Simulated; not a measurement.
**Single-point calculation of ZnSe**

- system: ZnSe (Pm-3m, 2 atoms in the cell)
- method: DFT, PBE, plane waves, PAW, no spin polarisation

The structure was built on a prototype by a generator. The run did not end well. The geometry comes from this level: r2SCAN. Figures and captions count atoms from 1; the log counts them from 0 in places.

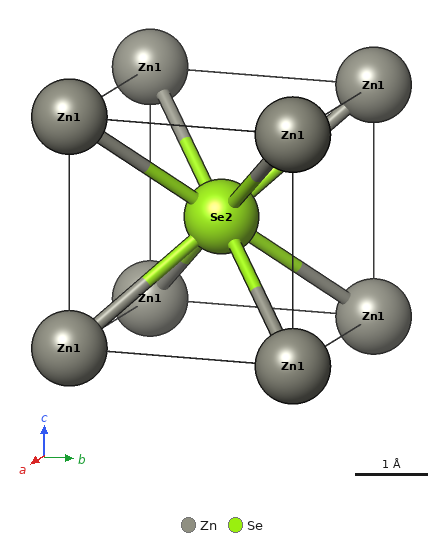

**Figure 1.** The structure (ball-and-stick view of the cell of the calculation, seen slightly off an axis; atoms are numbered from 1 in the order of the input). Near neighbours in the crystal (not all of them lie inside the picture): Zn has 8 Se at 2.88 Å; Se has 8 Zn at 2.88 Å.

### What the run reported

| quantity | value |
| --- | --- |
| outcome | not converged |
| space group (tolerance 0.01 Å) | Pm-3m (221) |
| hardware | 4 threads of Arm Neoverse V1, 24 GiB of memory available, shared host |
| peak memory | 0.27 GiB |

Some settings of this run were drawn to be unusual or wrong. The run did not converge. Its last values are not results.

### Input
```yaml
crystal:
  lattice:
    - [3.3251530431, 0.0, 0.0]
    - [0.0, 3.3251530431, 0.0]
    - [0.0, 0.0, 3.3251530431]
  atoms:
    - { symbol: Zn, position: [0.0, 0.0, 0.0] }
    - { symbol: Se, position: [0.5, 0.5, 0.5] }
kpoints:
  mp_grid: { grid: [6, 6, 6] }
hamiltonian:
  xc: pbe
scf:
  occupations: { method: fermi_dirac, width: 0.02 }
  n_extra_bands: 4
  max_iter: 2
output:
  forces: true
  stress: true
  eigenvalues: true
```

Run as:
```bash
dft run input.yaml --threads 4 --pin off --max-ram 3686MiB --backend cpu --events-out ev --progress --plain --runs-dir out
```

### What the program printed
```
scf.n_extra_bands = 4 over 14 filled bands (N_el = 28.0): the run solves 18 bands
Engine: dft, aarch64-unknown-linux-gnu
Pseudopotentials: kind: paw
Pseudopotential: Zn, paw, valence charge 12, recommended cutoff 420 eV (normal), Zn.paw
Pseudopotential: Se, paw, valence charge 16, recommended cutoff 420 eV (normal), Se.paw
Functional definition: PBE
  parameter kappa = 0.804
  parameter beta = 0.06672455060314922
  exchange = pbe_x(kappa = kappa, mu = beta*pi^2/3)
  correlation = pbe_c(beta = beta)
Crystal: 2 atoms, lattice volume = 36.765 Å³
Basis set: ecut = 420 eV, 739 PW (Γ), exchange–correlation on 48×48×48 points (8 copies of the dense FFT grid, shifted against one another)
Bands: 18, of which v1, the nominal top of the filled ones, is band 14 counted from 1 (13 counted from 0)
Symmetry: 48 space group operations
Space group: Pm-3m (ITA 221), of the structure as read, at distance tolerance 3.3e-5 Å
k-points: 20 of 216
Non-local potential: Zn, projectors of the file, l = 0: 2, l = 1: 2, l = 2: 3, l = 3: 1
Non-local potential: Se, projectors of the file, l = 0: 2, l = 1: 2, l = 2: 3, l = 3: 1
PAW form: soft (Blöchl's): semilocal exchange-correlation on the pseudo side does not see the compensation charge
PAW one-centre angular grid: Zn, 590 points (default); XC on 64 Gauss nodes
PAW one-centre angular grid: Se, 590 points (default); XC on 64 Gauss nodes
Initial density: superposition of atomic densities (neutral atoms: chi_scale 0, normalization atom), corrected by the library's trained network
Initial wavefunctions: pseudopotential atomic-orbital guess
Functional: x = pbe(κ = 0.804, μ = 0.2195149727645171), c = pbe(β = 0.06672455060314922)
SCF iter   1: F=—  HF=-8787.872173 eV  |F-HF|=—  |Δ(HF+E_count)|=         —  Δρ=1.84e-3  dr2=1.96e-3  ethr=1.77e-3  ⟨swp⟩=3.9  Hψ=3476  notcnv=0
preconditioner: auto → none  [insulator: Δε(μ)=0.158 eV  Ē_g=11.537 eV  σ=0.020 eV  W_gap=0.71  n_scr=6 (ndim 8)  ℏωp=26.0 eV  f_vac=0.000  D(μ)=2.30/eV (n_scr^D=26)  ε∞_Penn≈6.1]
SCF iter   2: F=—  HF=-8787.871805 eV  |F-HF|=—  |Δ(HF+E_count)|=   3.68e-4  Δρ=1.28e-3  dr2=2.87e-4  ethr=6.99e-6  ⟨swp⟩=2.9  Hψ=2060  notcnv=0
Error: did not converge after 2 iterations: dr2 = 2.87e-4 (threshold 1.00e-7), under the density mixer `msr1`, which `scf.mixing.algorithm: auto` chose by the deck's other keys (type `scf.mixing.algorithm: msr1` to keep it); raise `scf.max_iter`, which need not help a stalled SCF, or adjust the mixing (`scf.mixing`) or, under a smearing, its width (`scf.occupations.width`, in either direction: another width is another result); this SCF holds its density and magnetisation to the symmetry operations that it keeps, and cannot end on a state that breaks one of them: if the state sought breaks one, re-run with `crystal.symmetry.detect: false`, without `crystal.symmetry.time_reversal: true`, on a non-collinear deck whose state breaks time reversal, with `crystal.symmetry.time_reversal: false` beside it (there exact exchange or a DFT+U term alone can polarise the run; a magnetic state wants starting moments), where the deck allows it (that run may end on another state, and need not converge either); this run sums exchange and correlation on more points than the dense box has (`basis.xc_grid`), where a deck that converges on the dense box may not converge: try another level (where the key is left out runs that use forces, runs that use the stress, dielectric runs by a finite field, finite-displacement phonons, runs of phonons.displacement_patterns under a GGA or a meta-GGA, phonons by method: dfpt, dielectric runs by the response, runs on support functions, runs on PAW files under a meta-GGA or a hybrid on one, runs at kind: all_electron or under a hybrid on a GGA, runs under a text's formulas of a gradient, and runs on PAW files that evaluate rPW86 or Becke's exchange or LYP's correlation can take a finer level, which can go by the root key accuracy; a number is taken as typed), or, where it is served, `1`, the dense box, on which forces and the stress change with where the atoms sit on the grid; a lower level also moves a field's Born charges, by the response (dielectric, § Limitations, in the input reference) or by a finite field; under a meta-GGA, try another mixer (`scf.mixing.algorithm: anderson` or `broyden`); mind that the stability of the state on which such a run converges can go unchecked at the default of `scf.lower_state_search`; see `basis.xc_grid`, Limitations — the other mixer that `auto` picks from is left to try (`scf.mixing.algorithm: broyden`); it can need more iterations, either can converge an SCF that the other leaves open, and the two can end on different states; the input reference at `scf.mixing.algorithm` says more, and from which start to try it
```

The run behind this (2 atoms in its input, 2 SCF iterations) lasted 0.29 s of wall time on 4 threads of Arm Neoverse V1. The machine was shared, so the time is rough. The program was a development build.
